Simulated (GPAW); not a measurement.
# The basis that the transmission of a Ga chain with one S atom in line needs, part 2 of 2

Aim: T(E), conductance and thermopower of a Ga chain with one S atom in line, and what cheaper settings cost in accuracy.

GPAW 26.7.0; GPAW LCAO, PAW setups; Landauer transmission from Green's functions with principal layers (ASE), zero bias.

So far, transmission at the Fermi level (one spin): step 2 (double-zeta polarised basis, PBE, GPAW) 1.89; step 3 (basis szp(dzp), PBE, GPAW) 1.84; step 4 (basis sz(dzp), PBE, GPAW) 1.78; step 5 (revPBE) 1.88.

### 8. Potential alignment off, density threshold 0.001, functional LDA

Without the shift, lead and junction are matched by their Fermi levels alone. The Hamiltonian is taken from the last density. The density threshold is one of the tests that end the cycle; the energy must settle too, so a loose value may not be the test that decides. The functional moves levels against the Fermi level.

This step: GPAW LCAO, PAW setups; Landauer transmission from Green's functions with principal layers (ASE), zero bias (GPAW 26.7.0).

Contents of run.py:

```python
import json
import numpy as np
from ase import Atoms
from ase.transport.calculators import TransportCalculator
from gpaw import GPAW, FermiDirac
from gpaw.lcao.tools import get_lcao_hamiltonian
from scipy.linalg import eigh

# The junction with lead layers at both ends, along the third cell vector
device = Atoms(
    ['Ga', 'Ga', 'Ga', 'Ga', 'Ga', 'S', 'Ga', 'Ga', 'Ga', 'Ga', 'Ga'],
    positions=[
        [4.50000, 4.50000, 1.27500],
        [4.50000, 4.50000, 3.82500],
        [4.50000, 4.50000, 6.37500],
        [4.50000, 4.50000, 8.92500],
        [4.50000, 4.50000, 11.47500],
        [4.50000, 4.50000, 13.68070],
        [4.50000, 4.50000, 15.88640],
        [4.50000, 4.50000, 18.43640],
        [4.50000, 4.50000, 20.98640],
        [4.50000, 4.50000, 23.53640],
        [4.50000, 4.50000, 26.08640]],
    cell=[[9.0, 0.0, 0.0], [0.0, 9.0, 0.0], [0.0, 0.0, 27.3614]],
    pbc=True)

# One principal layer of the lead: the first 3 atoms of the device
lead = Atoms(
    ['Ga', 'Ga', 'Ga'],
    positions=[
        [4.50000, 4.50000, 1.27500],
        [4.50000, 4.50000, 3.82500],
        [4.50000, 4.50000, 6.37500]],
    cell=[[9.0, 0.0, 0.0], [0.0, 9.0, 0.0], [0.0, 0.0, 7.65]],
    pbc=True)

settings = dict(mode='lcao', basis='dzp', xc='LDA', h=0.2,
                occupations=FermiDirac(0.1), maxiter=250,
                mixer=dict(beta=0.1, nmaxold=8, weight=100.0),
                convergence=dict(density=0.001))
energies = np.arange(-3, 3 + 1e-9, 0.075)
eta = 0.0001
n1, n2 = 1, 1
# k and -k transmit alike, so half of the mesh across the current serves
mesh = [(i, j) for i in range(n1) for j in range(n2) if (i, j) <= (-i % n1, -j % n2)]
weights = np.array([1 if (i, j) == (-i % n1, -j % n2) else 2 for i, j in mesh]) / (n1 * n2)

# [... helper functions left out ...]
fermi_lead = ground_state(lead, (1, 1, 15), 'lead.txt')
fermi_device = ground_state(device, (1, 1, 3), 'device.txt')
# [... loop over the mesh left out, but for ...]
        # Lead and device are aligned by their Fermi levels alone
        shift = 0.0
# [...]
kT = 8.617333e-5 * 300
bias = [0.1, 0.2, 0.5, 1.0, 1.5, 2.0]
# [... integrals and printing left out ...]
```

Command:

```console
> OMP_NUM_THREADS=1 OPENBLAS_NUM_THREADS=1 python run.py
```

Log:

```text
basis functions: device 143, principal layer 39
Fermi level: lead -3.0786 eV, device -3.0345 eV; lead shifted by 0.0000 eV
largest coupling past the next layer 5.91e-05 eV, largest misfit of the first layer 0.071 eV
  E-E_F (eV)   T (one spin)  [channel counts left out]
    -3.000    7.8376e-01
    -2.925    7.8725e-01
    -2.850    7.9101e-01
    -2.775    7.9505e-01
    -2.700    7.9943e-01
    -2.625    8.0418e-01
    -2.550    8.0939e-01
    -2.475    8.1515e-01
    -2.400    8.2161e-01
    -2.325    8.2895e-01
    -2.250    8.3746e-01
    -2.175    8.4750e-01
    -2.100    8.5964e-01
    -2.025    8.7471e-01
    -1.950    8.9398e-01
    -1.875    9.1935e-01
[...]
2.475    2.3589e+00
     2.550    2.3570e+00
     2.625    2.3514e+00
     2.700    2.3422e+00
     2.775    2.3295e+00
     2.850    2.3136e+00
     2.925    2.2948e+00
     3.000    2.2734e+00
conductance at 300 K: 1.8266 G0 a cell; thermopower -4.769 uV/K
current from the zero-bias T(E) at 0.1 V: 14.095 uA
current from the zero-bias T(E) at 0.2 V: 27.846 uA
current from the zero-bias T(E) at 0.5 V: 63.998 uA
current from the zero-bias T(E) at 1.0 V: 112.87 uA
current from the zero-bias T(E) at 1.5 V: 160.66 uA
current from the zero-bias T(E) at 2.0 V: 209.63 uA
```

It took 22 s on 1 thread of Arm Neoverse V2, shared host; peak memory 0.94 GiB.

This step gave:

* conductance: 1.827 G₀
* thermopower: -4.769 μV/K
* largest coupling past the next principal layer: 5.91e-5 eV
* largest misfit of the first principal layer: 0.07096 eV
* shift that aligns the lead: 0 eV
* transmission at the Fermi level (one spin): 1.854

One spin. Transmission, zone mean against energy, zero at the Fermi level:

```tsv
energy (eV)	transmission, zone mean
-3.0000	0.784
-2.7750	0.795
-2.4750	0.815
-2.2500	0.837
-2.0250	0.875
-1.7250	0.992
-1.5000	4.1e-6
-1.2750	0.490
-0.9750	0.651
-0.7500	0.692
-0.5250	0.717
-0.2250	0.969
0.0000	1.85
0.2250	1.82
0.5250	1.74
0.7500	1.80
0.9750	1.91
1.2750	2.05
1.5000	2.14
1.7250	2.21
2.0250	2.30
2.2500	2.34
2.4750	2.36
2.7750	2.33
3.0000	2.27
```

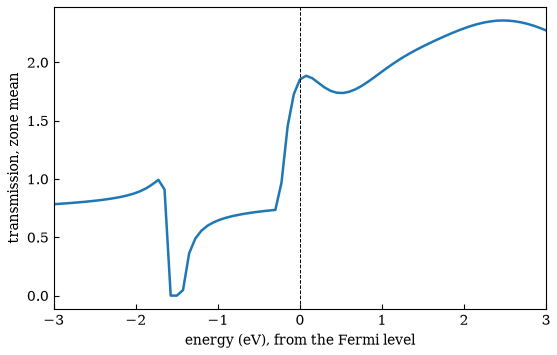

Transmission, zone mean against energy.

Not self-consistent under bias; the bias window is split evenly. Table of current through one cell, from the zero-bias transmission by bias:

```tsv
bias (V)	current through one cell, from the zero-bias transmission (μA)
0.100	14.1
0.200	27.8
0.500	64.0
1.000	113
1.500	161
2.000	210
```

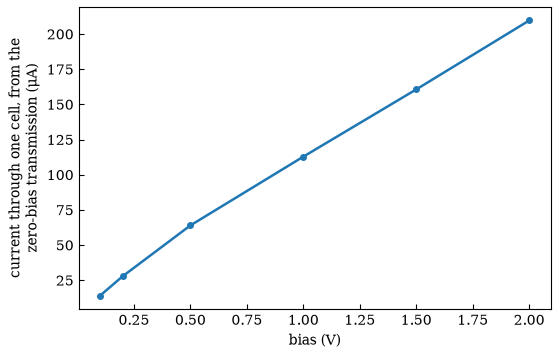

Current through one cell, from the zero-bias transmission against bias.

Table of transmission of the three most open eigenchannels by energy, zero at the Fermi level:

```tsv
energy (eV)	channel 1	channel 2	channel 3
-3.0000	0.784	1.0e-11	0
-2.7750	0.795	1.0e-11	0
-2.4750	0.815	9.9e-12	0
-2.2500	0.837	9.7e-12	0
-2.0250	0.875	9.5e-12	0
-1.7250	0.992	9.2e-12	0
-1.5000	4.1e-6	9.3e-12	0
-1.2750	0.490	8.8e-12	0
-0.9750	0.651	8.4e-12	0
-0.7500	0.692	8.1e-12	0
-0.5250	0.717	7.8e-12	0
-0.2250	0.739	0.115	0.115
0.0000	0.750	0.552	0.552
0.2250	0.758	0.533	0.533
0.5250	0.764	0.487	0.487
0.7500	0.766	0.516	0.516
0.9750	0.767	0.571	0.571
1.2750	0.768	0.642	0.642
1.5000	0.769	0.684	0.684
1.7250	0.771	0.720	0.720
2.0250	0.775	0.761	0.761
2.2500	0.782	0.782	0.779
2.4750	0.788	0.788	0.784
2.7750	0.790	0.770	0.770
3.0000	0.794	0.740	0.740
```

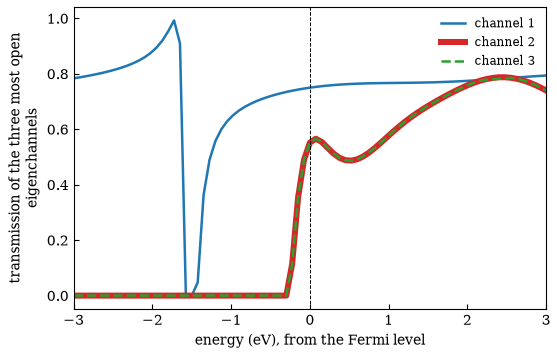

Transmission of the three most open eigenchannels, plotted against energy.

The conductance, 1.83 G₀, lies 1.5 % below that of the dzp run.

### 9. A second varied run

A last run, with other settings again.

Changes to run.py since step 8:

```diff
@@ -36,6 +36,6 @@
 
-settings = dict(mode='lcao', basis='dzp', xc='LDA', h=0.2,
-                occupations=FermiDirac(0.1), maxiter=250,
+settings = dict(mode='lcao', basis='cc-pVDZ', xc='PBE', h=0.2,
+                occupations=FermiDirac(0.1), maxiter=50,
                 mixer=dict(beta=0.1, nmaxold=8, weight=100.0),
-                convergence=dict(density=0.001))
+                convergence=dict(density=0.0001))
 energies = np.arange(-3, 3 + 1e-9, 0.075)
@@ -51,4 +51,4 @@
 # [... loop over the mesh left out, but for ...]
-        # Lead and device are aligned by their Fermi levels alone
-        shift = 0.0
+        # Shift the lead onto the potential of the device's first layer
+        shift = ((H[:, 0, 0] - H0[:, 0, 0]) / S0[0, 0]).real.mean()
 # [...]
```

Log:

```text
FileNotFoundError: Could not find required basis set file "Ga.cc-pVDZ.basis".
```

Wall time 0.6 s (1 thread); peak memory 0.1 GiB.

The program refused the input before any cycle.

The program's message: “FileNotFoundError: Could not find required basis set file "Ga.cc-pVDZ.basis".”

The change that led to it: basis = "cc-pVDZ".

### 10. What came out

| Quantity | Value |
| --- | --- |
| conductance | 1.85 G₀ |
| transmission at the Fermi level, mean of the spins | 1.89 |
| thermopower | -2.79 μV/K |

In words: In the dzp basis the junction conducts 1.85 G₀ at 300 K, with T = 1.89 a spin at the Fermi level; the sz basis reaches that conductance within 10 %. At the Fermi level the three most open eigenchannels pass 0.75, 0.57 and 0.57. Measured against the first run (dzp), the nearest curve is that of dzp-revPBE (r.m.s. 0.11) and the farthest that of sz (0.21). Over the compared runs wall time goes from 19 s (sz) to 30 s (dzp), on a shared host. The geometry was built from estimated bond lengths and not relaxed, so the numbers describe this model structure. An evenly spaced straight chain is an idealisation: free chains tend to dimerise, zigzag or, where a band edge lies near the Fermi level, turn magnetic. The currents use the zero-bias T(E) throughout, which holds only while the bias is small against the distance to the nearest feature. The energy step is wider than the thermal energy, so the conductance and thermopower rest on interpolation of T(E).

[Logs are printed without paths, hosts, clocks, repeated set-up lines and the standing remarks that a program may print on its own settings, such as how far it seeks lower states.]

[Hosts, paths, dates, database ids (printed as entryN), source tags and the programs' standing remarks are cut or masked in the printed files.]
